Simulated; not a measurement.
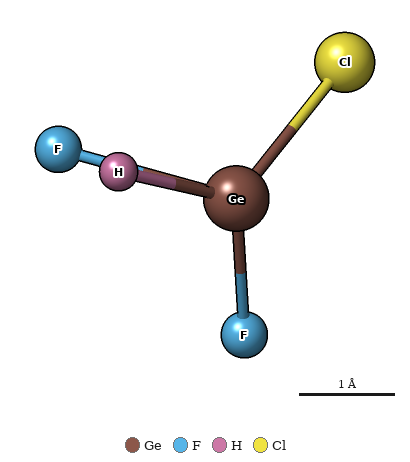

**Figure 1.** The input geometry (ball-and-stick view, seen at a tilt). Sticks mark near contacts. Bond lengths as drawn: Cl–Ge 2.14 Å, F–Ge 1.73 to 1.95 Å and Ge–H 1.62 Å.

Molecular dynamics of GeHClF2 (part 1 of 5)

The run: molecular dynamics of GeHClF2. Method and program: RKS PBE0/def2-SVP.

It belongs to a series of runs on one base structure; here: dynamics from the highest image of the converged band.

Input file:
```yaml
crystal:
  periodic: [false, false, false]
  atoms:
    - { symbol: Ge, position_ang: [0.255478, 0.044797, -0.337723] }
    - { symbol: F, position_ang: [0.871021, 0.009603, 1.510886] }
    - { symbol: H, position_ang: [1.674827, -0.022029, 0.434359] }
    - { symbol: Cl, position_ang: [-1.058781, 1.727752, -0.526761] }
    - { symbol: F, position_ang: [-0.803445, -1.319522, -0.415963] }
basis:
  gaussian: { orbitals: def2-SVP }
hamiltonian:
  xc: pbe0
md:
  timestep: 0.5
  n_steps: 200
  ensemble: nve
  temperature: 100.0
  initial_velocities: maxwell_boltzmann
  seed: 2166
```

Launch command:
```bash
dft run input.yaml --threads 2 --pin off --max-ram 3072MiB --backend cpu --events-out ev --progress --plain --runs-dir out
```

The program's output:
```
Engine: dft, aarch64-unknown-linux-gnu
Functional definition: PBE0
  parameter a = 0.25
  parameter kappa = 0.804
  parameter beta = 0.06672455060314922
  exchange = (1 - a)*pbe_x(kappa = kappa, mu = beta*pi^2/3) + a*exact_x
  correlation = pbe_c(beta = beta)
842 factors; integrals over basis functions are off by at most 3.4e-4 eV
mean field evaluation 1: about -74456.3044 eV, gradient 4.5e1 eV
mean field evaluation 2: about -74443.5752 eV, gradient 9.9e1 eV
mean field evaluation 4: about -74459.7034 eV, gradient 4.8e0 eV
mean field evaluation 8: about -74459.7553 eV, gradient 4.9e-2 eV
mean field -74459.75528078 eV, -2736.3455359338 hartree, gradient 3.8e-5 eV, S^2 0.000000; 0 other end points of the search recorded, 0 dependent functions left out
the calculation of the forces begins
reference -74459.75530088 eV, -2736.3455366724 hartree; 34, 34 occupied and 49, 49 virtual orbitals, 842 factors
md step     0: t =     0.00 fs  T =   100.0 K  F+E_penalty+E_count = -74459.75528078 eV  E_kin = 0.038778 eV  conserved = -74459.71650278 eV  (26 SCF iters)
these checks for a lower state are left out or cut short: starts, cluster_reference, orbital_swaps, neighbouring_geometries, increment
842 factors; integrals over basis functions are off by at most 3.3e-4 eV
mean field evaluation 16: about -74459.7415 eV, gradient 3.9e-1 eV
mean field -74459.75520850 eV, -2736.3455332778 hartree, gradient 2.1e-5 eV, S^2 0.000000; 0 other end points of the search recorded, 0 dependent functions left out
the calculation of the forces begins
reference -74459.75522860 eV, -2736.3455340161 hartree; 34, 34 occupied and 49, 49 virtual orbitals, 842 factors
md step     1: t =     0.50 fs  T =    99.8 K  F+E_penalty+E_count = -74459.75520850 eV  E_kin = 0.038707 eV  conserved = -74459.71650171 eV  (26 SCF iters)
[... from here on the SCF iterations and repeated set-up lines of each step are left out, up to the last step ...]
md step     2: t =     1.00 fs  T =   100.1 K  F+E_penalty+E_count = -74459.75531379 eV  E_kin = 0.038815 eV  conserved = -74459.71649884 eV  (26 SCF iters)
md step     3: t =     1.50 fs  T =   101.0 K  F+E_penalty+E_count = -74459.75564155 eV  E_kin = 0.039147 eV  conserved = -74459.71649416 eV  (26 SCF iters)
md step     4: t =     2.00 fs  T =   102.6 K  F+E_penalty+E_count = -74459.75626575 eV  E_kin = 0.039778 eV  conserved = -74459.71648765 eV  (26 SCF iters)
md step     5: t =     2.50 fs  T =   105.2 K  F+E_penalty+E_count = -74459.75728993 eV  E_kin = 0.040811 eV  conserved = -74459.71647921 eV  (26 SCF iters)
md step     6: t =     3.00 fs  T =   109.3 K  F+E_penalty+E_count = -74459.75884868 eV  E_kin = 0.042380 eV  conserved = -74459.71646866 eV  (27 SCF iters)
md step     7: t =     3.50 fs  T =   115.2 K  F+E_penalty+E_count = -74459.76111085 eV  E_kin = 0.044655 eV  conserved = -74459.71645563 eV  (27 SCF iters)
md step     8: t =     4.00 fs  T =   123.4 K  F+E_penalty+E_count = -74459.76428537 eV  E_kin = 0.047846 eV  conserved = -74459.71643959 eV  (27 SCF iters)
md step     9: t =     4.50 fs  T =   134.6 K  F+E_penalty+E_count = -74459.76863031 eV  E_kin = 0.052211 eV  conserved = -74459.71641974 eV  (31 SCF iters)
md step    10: t =     5.00 fs  T =   149.8 K  F+E_penalty+E_count = -74459.77446603 eV  E_kin = 0.058071 eV  conserved = -74459.71639537 eV  (31 SCF iters)
md step    11: t =     5.50 fs  T =   169.8 K  F+E_penalty+E_count = -74459.78219072 eV  E_kin = 0.065826 eV  conserved = -74459.71636481 eV  (31 SCF iters)
md step    12: t =     6.00 fs  T =   195.9 K  F+E_penalty+E_count = -74459.79230112 eV  E_kin = 0.075974 eV  conserved = -74459.71632734 eV  (31 SCF iters)
md step    13: t =     6.50 fs  T =   229.8 K  F+E_penalty+E_count = -74459.80540969 eV  E_kin = 0.089127 eV  conserved = -74459.71628253 eV  (31 SCF iters)
md step    14: t =     7.00 fs  T =   273.4 K  F+E_penalty+E_count = -74459.82225560 eV  E_kin = 0.106024 eV  conserved = -74459.71623161 eV  (31 SCF iters)
md step    15: t =     7.50 fs  T =   328.8 K  F+E_penalty+E_count = -74459.84369380 eV  E_kin = 0.127515 eV  conserved = -74459.71617877 eV  (31 SCF iters)
md step    16: t =     8.00 fs  T =   398.4 K  F+E_penalty+E_count = -74459.87063852 eV  E_kin = 0.154504 eV  conserved = -74459.71613410 eV  (31 SCF iters)
md step    17: t =     8.50 fs  T =   484.3 K  F+E_penalty+E_count = -74459.90392174 eV  E_kin = 0.187802 eV  conserved = -74459.71611991 eV  (31 SCF iters)
md step    18: t =     9.00 fs  T =   587.5 K  F+E_penalty+E_count = -74459.94399795 eV  E_kin = 0.227825 eV  conserved = -74459.71617281 eV  (27 SCF iters)
md step    19: t =     9.50 fs  T =   706.8 K  F+E_penalty+E_count = -74459.99043537 eV  E_kin = 0.274087 eV  conserved = -74459.71634876 eV  (30 SCF iters)
md step    20: t =    10.00 fs  T =   836.7 K  F+E_penalty+E_count = -74460.04116508 eV  E_kin = 0.324454 eV  conserved = -74459.71671126 eV  (30 SCF iters)
md step    21: t =    10.50 fs  T =   965.5 K  F+E_penalty+E_count = -74460.09168527 eV  E_kin = 0.374401 eV  conserved = -74459.71728425 eV  (30 SCF iters)
md step    22: t =    11.00 fs  T =  1075.3 K  F+E_penalty+E_count = -74460.13494377 eV  E_kin = 0.416997 eV  conserved = -74459.71794678 eV  (30 SCF iters)
md step    23: t =    11.50 fs  T =  1147.7 K  F+E_penalty+E_count = -74460.16336981 eV  E_kin = 0.445052 eV  conserved = -74459.71831764 eV  (30 SCF iters)
md step    24: t =    12.00 fs  T =  1177.4 K  F+E_penalty+E_count = -74460.17440895 eV  E_kin = 0.456555 eV  conserved = -74459.71785346 eV  (30 SCF iters)
md step    25: t =    12.50 fs  T =  1189.2 K  F+E_penalty+E_count = -74460.17758612 eV  E_kin = 0.461138 eV  conserved = -74459.71644834 eV  (30 SCF iters)
md step    26: t =    13.00 fs  T =  1236.5 K  F+E_penalty+E_count = -74460.19459359 eV  E_kin = 0.479481 eV  conserved = -74459.71511214 eV  (30 SCF iters)
md step    27: t =    13.50 fs  T =  1364.3 K  F+E_penalty+E_count = -74460.24436330 eV  E_kin = 0.529044 eV  conserved = -74459.71531942 eV  (30 SCF iters)
md step    28: t =    14.00 fs  T =  1563.1 K  F+E_penalty+E_count = -74460.32328188 eV  E_kin = 0.606127 eV  conserved = -74459.71715484 eV  (30 SCF iters)
md step    29: t =    14.50 fs  T =  1767.9 K  F+E_penalty+E_count = -74460.40464282 eV  E_kin = 0.685545 eV  conserved = -74459.71909794 eV  (30 SCF iters)
md step    30: t =    15.00 fs  T =  1908.0 K  F+E_penalty+E_count = -74460.45974224 eV  E_kin = 0.739885 eV  conserved = -74459.71985717 eV  (30 SCF iters)
md step    31: t =    15.50 fs  T =  1952.8 K  F+E_penalty+E_count = -74460.47663728 eV  E_kin = 0.757262 eV  conserved = -74459.71937516 eV  (30 SCF iters)
md step    32: t =    16.00 fs  T =  1918.0 K  F+E_penalty+E_count = -74460.46201891 eV  E_kin = 0.743748 eV  conserved = -74459.71827072 eV  (30 SCF iters)
md step    33: t =    16.50 fs  T =  1845.3 K  F+E_penalty+E_count = -74460.43266809 eV  E_kin = 0.715554 eV  conserved = -74459.71711388 eV  (30 SCF iters)
md step    34: t =    17.00 fs  T =  1780.9 K  F+E_penalty+E_count = -74460.40678766 eV  E_kin = 0.690584 eV  conserved = -74459.71620365 eV  (31 SCF iters)
md step    35: t =    17.50 fs  T =  1762.3 K  F+E_penalty+E_count = -74460.39903735 eV  E_kin = 0.683390 eV  conserved = -74459.71564752 eV  (31 SCF iters)
md step    36: t =    18.00 fs  T =  1812.9 K  F+E_penalty+E_count = -74460.41848955 eV  E_kin = 0.703003 eV  conserved = -74459.71548637 eV  (27 SCF iters)
md step    37: t =    18.50 fs  T =  1939.2 K  F+E_penalty+E_count = -74460.46776380 eV  E_kin = 0.751995 eV  conserved = -74459.71576859 eV  (30 SCF iters)
md step    38: t =    19.00 fs  T =  2129.2 K  F+E_penalty+E_count = -74460.54223661 eV  E_kin = 0.825678 eV  conserved = -74459.71655855 eV  (30 SCF iters)
md step    39: t =    19.50 fs  T =  2350.2 K  F+E_penalty+E_count = -74460.62923465 eV  E_kin = 0.911371 eV  conserved = -74459.71786344 eV  (30 SCF iters)
md step    40: t =    20.00 fs  T =  2550.3 K  F+E_penalty+E_count = -74460.70840430 eV  E_kin = 0.988958 eV  conserved = -74459.71944617 eV  (30 SCF iters)
md step    41: t =    20.50 fs  T =  2670.4 K  F+E_penalty+E_count = -74460.75607692 eV  E_kin = 1.035511 eV  conserved = -74459.72056606 eV  (30 SCF iters)
md step    42: t =    21.00 fs  T =  2674.1 K  F+E_penalty+E_count = -74460.75700279 eV  E_kin = 1.036974 eV  conserved = -74459.72002878 eV  (30 SCF iters)
md step    43: t =    21.50 fs  T =  2589.2 K  F+E_penalty+E_count = -74460.72134403 eV  E_kin = 1.004035 eV  conserved = -74459.71730925 eV  (30 SCF iters)
md step    44: t =    22.00 fs  T =  2515.7 K  F+E_penalty+E_count = -74460.68983637 eV  E_kin = 0.975547 eV  conserved = -74459.71428928 eV  (30 SCF iters)
md step    45: t =    22.50 fs  T =  2556.4 K  F+E_penalty+E_count = -74460.70544782 eV  E_kin = 0.991302 eV  conserved = -74459.71414579 eV  (30 SCF iters)
md step    46: t =    23.00 fs  T =  2715.7 K  F+E_penalty+E_count = -74460.77013373 eV  E_kin = 1.053101 eV  conserved = -74459.71703246 eV  (30 SCF iters)
md step    47: t =    23.50 fs  T =  2895.8 K  F+E_penalty+E_count = -74460.84277923 eV  E_kin = 1.122936 eV  conserved = -74459.71984304 eV  (30 SCF iters)
md step    48: t =    24.00 fs  T =  2993.6 K  F+E_penalty+E_count = -74460.88135656 eV  E_kin = 1.160845 eV  conserved = -74459.72051165 eV  (30 SCF iters)
md step    49: t =    24.50 fs  T =  2976.7 K  F+E_penalty+E_count = -74460.87375234 eV  E_kin = 1.154314 eV  conserved = -74459.71943883 eV  (30 SCF iters)
md step    50: t =    25.00 fs  T =  2879.8 K  F+E_penalty+E_count = -74460.83454111 eV  E_kin = 1.116721 eV  conserved = -74459.71782000 eV  (30 SCF iters)
md step    51: t =    25.50 fs  T =  2763.6 K  F+E_penalty+E_count = -74460.78809377 eV  E_kin = 1.071657 eV  conserved = -74459.71643699 eV  (30 SCF iters)
md step    52: t =    26.00 fs  T =  2683.5 K  F+E_penalty+E_count = -74460.75616982 eV  E_kin = 1.040600 eV  conserved = -74459.71556947 eV  (30 SCF iters)
md step    53: t =    26.50 fs  T =  2675.6 K  F+E_penalty+E_count = -74460.75279283 eV  E_kin = 1.037536 eV  conserved = -74459.71525721 eV  (31 SCF iters)
md step    54: t =    27.00 fs  T =  2753.0 K  F+E_penalty+E_count = -74460.78305866 eV  E_kin = 1.067558 eV  conserved = -74459.71550089 eV  (27 SCF iters)
md step    55: t =    27.50 fs  T =  2905.3 K  F+E_penalty+E_count = -74460.84292930 eV  E_kin = 1.126600 eV  conserved = -74459.71632962 eV  (30 SCF iters)
md step    56: t =    28.00 fs  T =  3097.7 K  F+E_penalty+E_count = -74460.91897276 eV  E_kin = 1.201229 eV  conserved = -74459.71774330 eV  (29 SCF iters)
md step    57: t =    28.50 fs  T =  3273.7 K  F+E_penalty+E_count = -74460.98897457 eV  E_kin = 1.269466 eV  conserved = -74459.71950873 eV  (30 SCF iters)
md step    58: t =    29.00 fs  T =  3367.0 K  F+E_penalty+E_count = -74461.02650997 eV  E_kin = 1.305668 eV  conserved = -74459.72084239 eV  (29 SCF iters)
md step    59: t =    29.50 fs  T =  3335.1 K  F+E_penalty+E_count = -74461.01367916 eV  E_kin = 1.293291 eV  conserved = -74459.72038823 eV  (29 SCF iters)
md step    60: t =    30.00 fs  T =  3205.9 K  F+E_penalty+E_count = -74460.96060506 eV  E_kin = 1.243165 eV  conserved = -74459.71744025 eV  (30 SCF iters)
md step    61: t =    30.50 fs  T =  3090.9 K  F+E_penalty+E_count = -74460.91264793 eV  E_kin = 1.198593 eV  conserved = -74459.71405467 eV  (30 SCF iters)
md step    62: t =    31.00 fs  T =  3106.9 K  F+E_penalty+E_count = -74460.91871754 eV  E_kin = 1.204802 eV  conserved = -74459.71391541 eV  (29 SCF iters)
md step    63: t =    31.50 fs  T =  3258.5 K  F+E_penalty+E_count = -74460.98077349 eV  E_kin = 1.263581 eV  conserved = -74459.71719233 eV  (29 SCF iters)
md step    64: t =    32.00 fs  T =  3433.1 K  F+E_penalty+E_count = -74461.05156263 eV  E_kin = 1.331298 eV  conserved = -74459.72026487 eV  (31 SCF iters)
md step    65: t =    32.50 fs  T =  3515.4 K  F+E_penalty+E_count = -74461.08406262 eV  E_kin = 1.363197 eV  conserved = -74459.72086512 eV  (31 SCF iters)
md step    66: t =    33.00 fs  T =  3472.1 K  F+E_penalty+E_count = -74461.06596878 eV  E_kin = 1.346394 eV  conserved = -74459.71957477 eV  (31 SCF iters)
md step    67: t =    33.50 fs  T =  3343.7 K  F+E_penalty+E_count = -74461.01439890 eV  E_kin = 1.296628 eV  conserved = -74459.71777069 eV  (30 SCF iters)
md step    68: t =    34.00 fs  T =  3197.6 K  F+E_penalty+E_count = -74460.95627091 eV  E_kin = 1.239980 eV  conserved = -74459.71629089 eV  (31 SCF iters)
md step    69: t =    34.50 fs  T =  3092.9 K  F+E_penalty+E_count = -74460.91478183 eV  E_kin = 1.199376 eV  conserved = -74459.71540601 eV  (31 SCF iters)
md step    70: t =    35.00 fs  T =  3066.3 K  F+E_penalty+E_count = -74460.90420035 eV  E_kin = 1.189056 eV  conserved = -74459.71514428 eV  (32 SCF iters)
md step    71: t =    35.50 fs  T =  3128.8 K  F+E_penalty+E_count = -74460.92879009 eV  E_kin = 1.213287 eV  conserved = -74459.71550320 eV  (31 SCF iters)
md step    72: t =    36.00 fs  T =  3265.2 K  F+E_penalty+E_count = -74460.98266814 eV  E_kin = 1.266160 eV  conserved = -74459.71650767 eV  (27 SCF iters)
md step    73: t =    36.50 fs  T =  3433.9 K  F+E_penalty+E_count = -74461.04970738 eV  E_kin = 1.331591 eV  conserved = -74459.71811647 eV  (31 SCF iters)
md step    74: t =    37.00 fs  T =  3571.5 K  F+E_penalty+E_count = -74461.10493292 eV  E_kin = 1.384968 eV  conserved = -74459.71996476 eV  (31 SCF iters)
md step    75: t =    37.50 fs  T =  3610.8 K  F+E_penalty+E_count = -74461.12124580 eV  E_kin = 1.400215 eV  conserved = -74459.72103056 eV  (31 SCF iters)
md step    76: t =    38.00 fs  T =  3521.8 K  F+E_penalty+E_count = -74461.08553242 eV  E_kin = 1.365680 eV  conserved = -74459.71985282 eV  (31 SCF iters)
md step    77: t =    38.50 fs  T =  3358.9 K  F+E_penalty+E_count = -74461.01882507 eV  E_kin = 1.302528 eV  conserved = -74459.71629751 eV  (31 SCF iters)
md step    78: t =    39.00 fs  T =  3252.3 K  F+E_penalty+E_count = -74460.97460228 eV  E_kin = 1.261177 eV  conserved = -74459.71342527 eV  (31 SCF iters)
md step    79: t =    39.50 fs  T =  3299.1 K  F+E_penalty+E_count = -74460.99394262 eV  E_kin = 1.279342 eV  conserved = -74459.71460036 eV  (31 SCF iters)
md step    80: t =    40.00 fs  T =  3460.1 K  F+E_penalty+E_count = -74461.06016180 eV  E_kin = 1.341760 eV  conserved = -74459.71840134 eV  (31 SCF iters)
md step    81: t =    40.50 fs  T =  3602.3 K  F+E_penalty+E_count = -74461.11777968 eV  E_kin = 1.396896 eV  conserved = -74459.72088362 eV  (31 SCF iters)
md step    82: t =    41.00 fs  T =  3627.7 K  F+E_penalty+E_count = -74461.12745366 eV  E_kin = 1.406742 eV  conserved = -74459.72071215 eV  (31 SCF iters)
md step    83: t =    41.50 fs  T =  3531.2 K  F+E_penalty+E_count = -74461.08835604 eV  E_kin = 1.369317 eV  conserved = -74459.71903931 eV  (31 SCF iters)
md step    84: t =    42.00 fs  T =  3370.0 K  F+E_penalty+E_count = -74461.02403143 eV  E_kin = 1.306826 eV  conserved = -74459.71720547 eV  (31 SCF iters)
md step    85: t =    42.50 fs  T =  3214.6 K  F+E_penalty+E_count = -74460.96243165 eV  E_kin = 1.246568 eV  conserved = -74459.71586350 eV  (31 SCF iters)
md step    86: t =    43.00 fs  T =  3119.5 K  F+E_penalty+E_count = -74460.92486998 eV  E_kin = 1.209694 eV  conserved = -74459.71517587 eV  (31 SCF iters)
md step    87: t =    43.50 fs  T =  3113.6 K  F+E_penalty+E_count = -74460.92252765 eV  E_kin = 1.207386 eV  conserved = -74459.71514117 eV  (32 SCF iters)
md step    88: t =    44.00 fs  T =  3198.2 K  F+E_penalty+E_count = -74460.95596822 eV  E_kin = 1.240207 eV  conserved = -74459.71576096 eV  (32 SCF iters)
md step    89: t =    44.50 fs  T =  3347.4 K  F+E_penalty+E_count = -74461.01509355 eV  E_kin = 1.298050 eV  conserved = -74459.71704392 eV  (31 SCF iters)
md step    90: t =    45.00 fs  T =  3508.8 K  F+E_penalty+E_count = -74461.07947169 eV  E_kin = 1.360623 eV  conserved = -74459.71884861 eV  (28 SCF iters)
md step    91: t =    45.50 fs  T =  3612.6 K  F+E_penalty+E_count = -74461.12145873 eV  E_kin = 1.400896 eV  conserved = -74459.72056232 eV  (31 SCF iters)
md step    92: t =    46.00 fs  T =  3599.3 K  F+E_penalty+E_count = -74461.11662447 eV  E_kin = 1.395748 eV  conserved = -74459.72087612 eV  (31 SCF iters)
md step    93: t =    46.50 fs  T =  3467.9 K  F+E_penalty+E_count = -74461.06336150 eV  E_kin = 1.344796 eV  conserved = -74459.71856575 eV  (31 SCF iters)
md step    94: t =    47.00 fs  T =  3309.9 K  F+E_penalty+E_count = -74460.99825901 eV  E_kin = 1.283495 eV  conserved = -74459.71476427 eV  (31 SCF iters)
md step    95: t =    47.50 fs  T =  3257.6 K  F+E_penalty+E_count = -74460.97659543 eV  E_kin = 1.263222 eV  conserved = -74459.71337298 eV  (31 SCF iters)
md step    96: t =    48.00 fs  T =  3357.2 K  F+E_penalty+E_count = -74461.01797192 eV  E_kin = 1.301865 eV  conserved = -74459.71610659 eV  (31 SCF iters)
md step    97: t =    48.50 fs  T =  3517.0 K  F+E_penalty+E_count = -74461.08357480 eV  E_kin = 1.363814 eV  conserved = -74459.71976109 eV  (31 SCF iters)
md step    98: t =    49.00 fs  T =  3605.4 K  F+E_penalty+E_count = -74461.11918977 eV  E_kin = 1.398086 eV  conserved = -74459.72110351 eV  (31 SCF iters)
md step    99: t =    49.50 fs  T =  3563.5 K  F+E_penalty+E_count = -74461.10197560 eV  E_kin = 1.381862 eV  conserved = -74459.72011318 eV  (31 SCF iters)
md step   100: t =    50.00 fs  T =  3419.6 K  F+E_penalty+E_count = -74461.04430314 eV  E_kin = 1.326058 eV  conserved = -74459.71824552 eV  (31 SCF iters)
md step   101: t =    50.50 fs  T =  3242.2 K  F+E_penalty+E_count = -74460.97381610 eV  E_kin = 1.257243 eV  conserved = -74459.71657320 eV  (31 SCF iters)
md step   102: t =    51.00 fs  T =  3097.5 K  F+E_penalty+E_count = -74460.91664782 eV  E_kin = 1.201147 eV  conserved = -74459.71550083 eV  (31 SCF iters)
md step   103: t =    51.50 fs  T =  3030.1 K  F+E_penalty+E_count = -74460.89010719 eV  E_kin = 1.175018 eV  conserved = -74459.71508913 eV  (31 SCF iters)
md step   104: t =    52.00 fs  T =  3057.5 K  F+E_penalty+E_count = -74460.90095494 eV  E_kin = 1.185630 eV  conserved = -74459.71532449 eV  (31 SCF iters)
md step   105: t =    52.50 fs  T =  3169.6 K  F+E_penalty+E_count = -74460.94532161 eV  E_kin = 1.229107 eV  conserved = -74459.71621503 eV  (31 SCF iters)
md step   106: t =    53.00 fs  T =  3329.2 K  F+E_penalty+E_count = -74461.00874840 eV  E_kin = 1.291015 eV  conserved = -74459.71773317 eV  (31 SCF iters)
md step   107: t =    53.50 fs  T =  3475.3 K  F+E_penalty+E_count = -74461.06725258 eV  E_kin = 1.347657 eV  conserved = -74459.71959607 eV  (31 SCF iters)
md step   108: t =    54.00 fs  T =  3537.6 K  F+E_penalty+E_count = -74461.09273598 eV  E_kin = 1.371818 eV  conserved = -74459.72091830 eV  (31 SCF iters)
md step   109: t =    54.50 fs  T =  3473.3 K  F+E_penalty+E_count = -74461.06713160 eV  E_kin = 1.346863 eV  conserved = -74459.72026846 eV  (27 SCF iters)
md step   110: t =    55.00 fs  T =  3315.6 K  F+E_penalty+E_count = -74461.00280317 eV  E_kin = 1.285727 eV  conserved = -74459.71707579 eV  (31 SCF iters)
md step   111: t =    55.50 fs  T =  3181.8 K  F+E_penalty+E_count = -74460.94763837 eV  E_kin = 1.233857 eV  conserved = -74459.71378097 eV  (31 SCF iters)
md step   112: t =    56.00 fs  T =  3183.4 K  F+E_penalty+E_count = -74460.94856313 eV  E_kin = 1.234476 eV  conserved = -74459.71408759 eV  (31 SCF iters)
md step   113: t =    56.50 fs  T =  3310.3 K  F+E_penalty+E_count = -74461.00128828 eV  E_kin = 1.283658 eV  conserved = -74459.71763018 eV  (31 SCF iters)
```

Run time: a run of the PBE0/def2-SVP dynamics calculation behind this (5 atoms in its input) needed 9.9 min of wall time on 2 threads of Intel Xeon Platinum 8259CL (Skylake/Cascade Lake), with a peak memory of 0.2 GiB. The host was shared, and the program was a development build.
